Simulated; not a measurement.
## CH₄ClGe: single-point calculation

System: CH₄ClGe, multiplicity 2, SMILES [CH3][GeH][Cl].
Method: CCSD(T)/def2-SVP, UHF.

A bond length was changed on purpose from its optimised value.

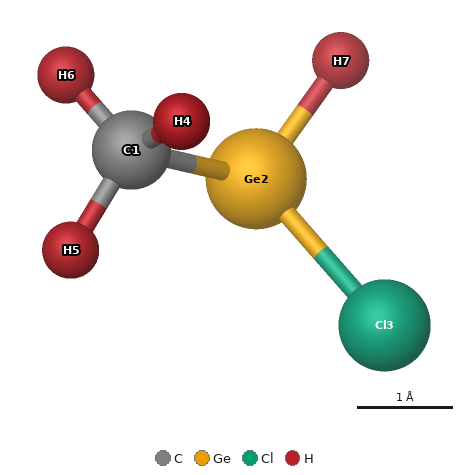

**Figure 1.** The structure as given in the input (ball-and-stick view, seen at a tilt; atoms are numbered from 1 in the order of the input). Sticks mark near contacts.

### Key numbers

```csv
quantity,value
outcome,converged
total energy,−2575.167757 hartree
SCF energy,−2574.631429 hartree
MP2 energy,−2575.122805 hartree
CCSD energy,−2575.153604 hartree
correlation energy,−0.536328 hartree
(T) correction,−0.014153 hartree
basis functions,84
T1 diagnostic,0.011
⟨S²⟩,0.754
SCF solution under orbital rotations,stable
hardware,"1 thread of Arm Neoverse V1, 24 GiB of memory available, shared host"
wall time,58 s
peak memory,0.74 GiB
```

### Input
```yaml
crystal:
  periodic: [false, false, false]
  atoms:
    - {symbol: C, position_ang: [-0.596100, 0.500966, -0.325321]}
    - {symbol: Ge, position_ang: [0.842400, -0.822934, -0.246521]}
    - {symbol: Cl, position_ang: [1.154000, -1.299134, 1.846079]}
    - {symbol: H, position_ang: [-0.296400, 1.377066, 0.253879]}
    - {symbol: H, position_ang: [-1.646200, 0.021400, 0.160800]}
    - {symbol: H, position_ang: [-0.772900, 0.791966, -1.361621]}
    - {symbol: H, position_ang: [2.198400, -0.261934, -0.753521]}
basis:
  gaussian:
    orbitals: def2-SVP
magnetization:
  spin_polarized: true
  initial_magnetization: 1
correlation:
  method: ccsd_t
  frozen_orbitals: {C: 1, Cl: 5, Ge: 9, H: 0}
accuracy: high
scf:
  omitted_lower_state_checks: [cluster_reference, increment]
```

Command:
```bash
dft run job.yaml --threads 1 --pin off --max-ram 3480MiB --events-out events.jsonl --progress --plain --runs-dir runs
```

### Log
```
Functional definition: HF
  name "HF"
  exchange = exact_x
  correlation = 0
these checks for a lower state are left out or cut short: cluster_reference, increment
1783 factors; integrals over basis functions are off by at most 4.7e-9 eV
mean field evaluation 1: about -70057.5391 eV, gradient 1.5e1 eV
mean field evaluation 2: about -70057.5722 eV, gradient 1.5e1 eV
mean field evaluation 4: about -70059.2392 eV, gradient 2.1e0 eV
mean field evaluation 8: about -70059.2903 eV, gradient 3.2e-3 eV
mean field -70059.29025420 eV, -2574.6314289495 hartree, gradient 2.0e-8 eV, S^2 0.753655; 0 other end points of the search recorded, 0 dependent functions left out
15 core orbitals not correlated: weight in the atoms' cores, before any rotation towards them, 1.000 or more for the frozen orbitals, at most 0.000 for the correlated occupied ones
reference -70059.29025420 eV, -2574.6314289495 hartree; 15, 14 occupied and 54, 55 virtual orbitals, 1783 factors
second order -13.37101231 eV of doubles, -0.00000000 eV of singles
cycle   1  -13.74925776 eV  change   -3.8e-1 eV  update   8.2e-2
cycle   2  -14.15055093 eV  change   -4.0e-1 eV  update   2.6e-2
cycle   3  -14.21094682 eV  change   -6.0e-2 eV  update   1.2e-2
cycle   4  -14.20964590 eV  change    1.3e-3 eV  update   3.8e-3
cycle   5  -14.20944405 eV  change    2.0e-4 eV  update   1.7e-3
cycle   6  -14.20886672 eV  change    5.8e-4 eV  update   7.1e-4
cycle   7  -14.20910845 eV  change   -2.4e-4 eV  update   2.6e-4
cycle   8  -14.20911873 eV  change   -1.0e-5 eV  update   8.0e-5
cycle   9  -14.20911026 eV  change    8.5e-6 eV  update   2.9e-5
cycle  10  -14.20910572 eV  change    4.5e-6 eV  update   1.1e-5
cycle  11  -14.20910965 eV  change   -3.9e-6 eV  update   4.6e-6
cycle  12  -14.20910901 eV  change    6.4e-7 eV  update   1.9e-6
cycle  13  -14.20911027 eV  change   -1.3e-6 eV  update   6.7e-7
cycle  14  -14.20910980 eV  change    4.6e-7 eV  update   3.1e-7
cycle  15  -14.20910974 eV  change    6.3e-8 eV  update   1.3e-7
cycle  16  -14.20910974 eV  change   -1.1e-9 eV  update   5.0e-8
cycle  17  -14.20910974 eV  change    6.8e-9 eV  update   2.7e-8
cycle  18  -14.20910990 eV  change   -1.6e-7 eV  update   8.1e-8
cycle  19  -14.20910989 eV  change    9.1e-9 eV  update   2.0e-8
cycle  20  -14.20910990 eV  change   -8.9e-9 eV  update   5.6e-9
cycle  21  -14.20910990 eV  change    2.0e-9 eV  update   2.1e-9
perturbative correction -0.38510966 eV, -0.0141525188 hartree
Total energy: -70073.88447376 eV, -2575.1677566257 hartree
Checks for a lower state left out: cluster_reference, increment
```
